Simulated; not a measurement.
# Electron bands of antimonene bilayer in an electric field

Antimonene bilayer, with a = 3.996 Å in the plane. Computed with PBEsol (a plane-wave cutoff of 420 eV and 12 × 12 × 1 k-points). The field stands at right angles to the layer. Each panel has its zero at its own valence-band top.

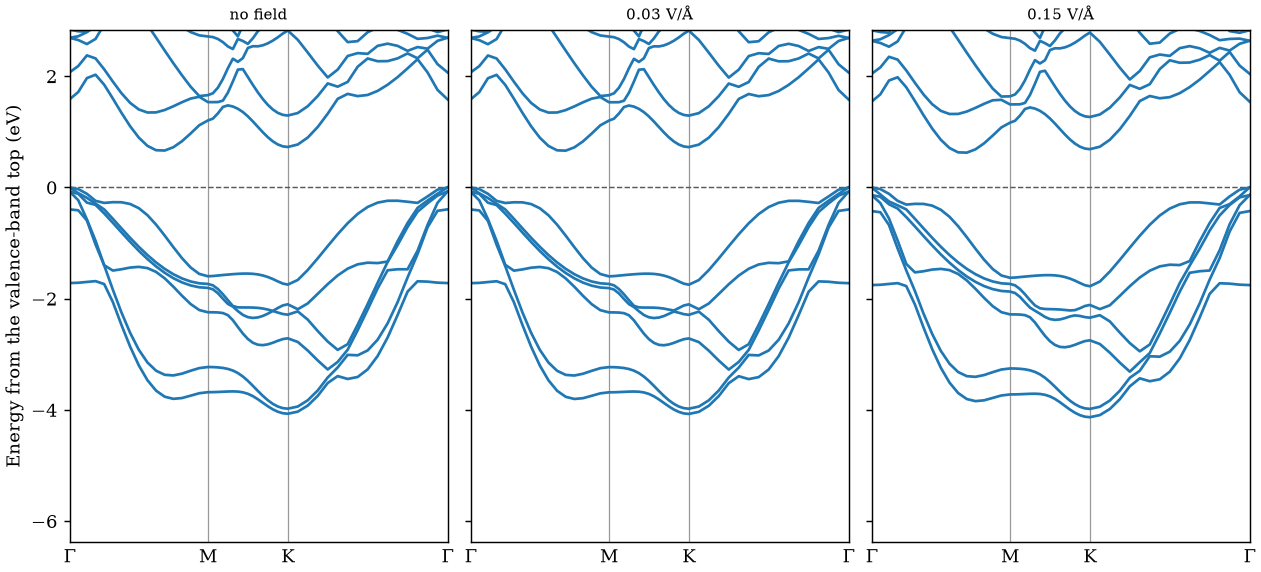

| field | gap on the path (eV) | smallest vertical gap (eV) | valence top | conduction bottom |
| --- | --- | --- | --- | --- |
| no field | 0.66 | 1.25 | Γ | between M and Γ (about 31 % of the way from M) |
| 0.03 V/Å | 0.66 | 1.25 | Γ | between M and Γ (about 31 % of the way from M) |
| 0.15 V/Å | 0.63 | 1.24 | Γ | between M and Γ (about 31 % of the way from M) |

The gap on this path is largest with no field, 0.66 eV, and smallest with 0.15 V/Å, 0.63 eV. Spin–orbit coupling is left out.

Run times and hardware (PBEsol-D3(BJ), Sb, 4 atoms, k-mesh 12×12×1, cutoff 420 eV), all on 4 threads of Intel Xeon 6975P-C (Granite Rapids), shared host:

| run | runs | wall time |
| --- | --- | --- |
| SCF, bands and DOS | 1 | 11 s |
| SCF and bands | 2 | 6 to 6.3 s each |
